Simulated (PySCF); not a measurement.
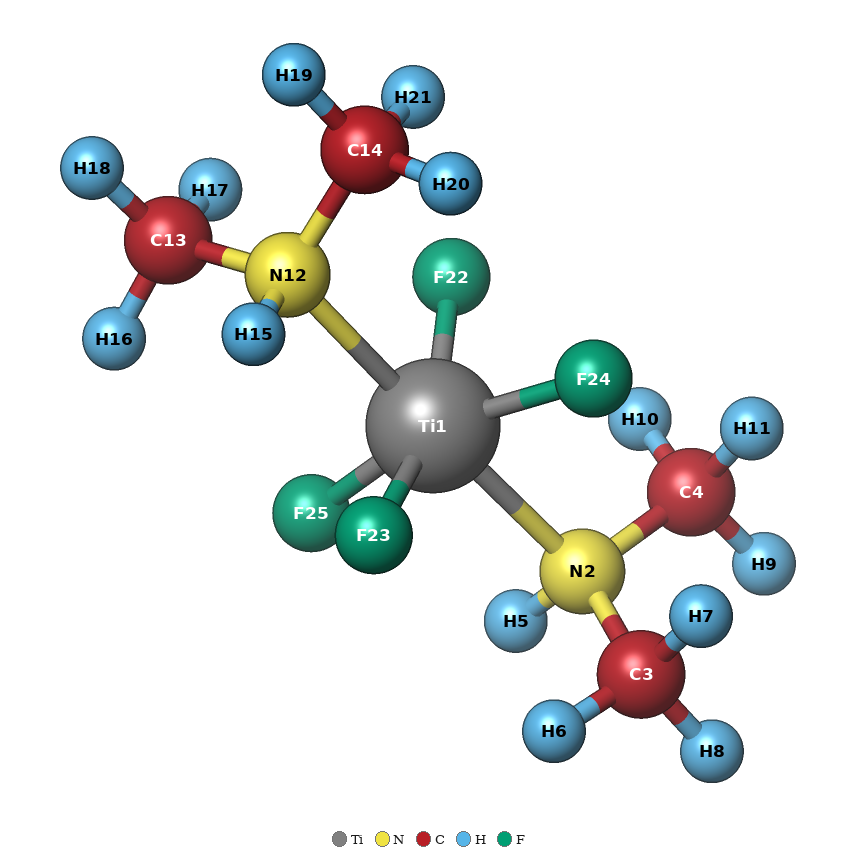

Charge 0, singlet. Computed geometry: PBE0-D3(BJ)/def2-SVP optimisation. No frequency run is at hand to confirm it as a minimum. Properties computed with delta-SCF UKS SCAN, pcX-2 on the ionised atom (unc-x2c-TZVPall on a metal), pcseg-1 elsewhere, spin-free X2C (PySCF 2.14.0).

Give the core-electron binding energies (to vacuum; p and d levels without spin–orbit splitting) of Ti1 2p, N2 1s, C3 1s, F22 1s.

```json
{"atom": "Ti1", "level": "2p", "binding energy (eV)": "465.7"}
{"atom": "N2", "level": "1s", "binding energy (eV)": "406.0"}
{"atom": "C3", "level": "1s", "binding energy (eV)": "291.8"}
{"atom": "F22", "level": "1s", "binding energy (eV)": "689.9"}
```

Run time: the PySCF run behind this (25 atoms in its input) needed 65 s on 2 threads of AMD EPYC 9R45, with a peak memory of 1.6 GiB. The host was shared with other jobs, which can slow a run.
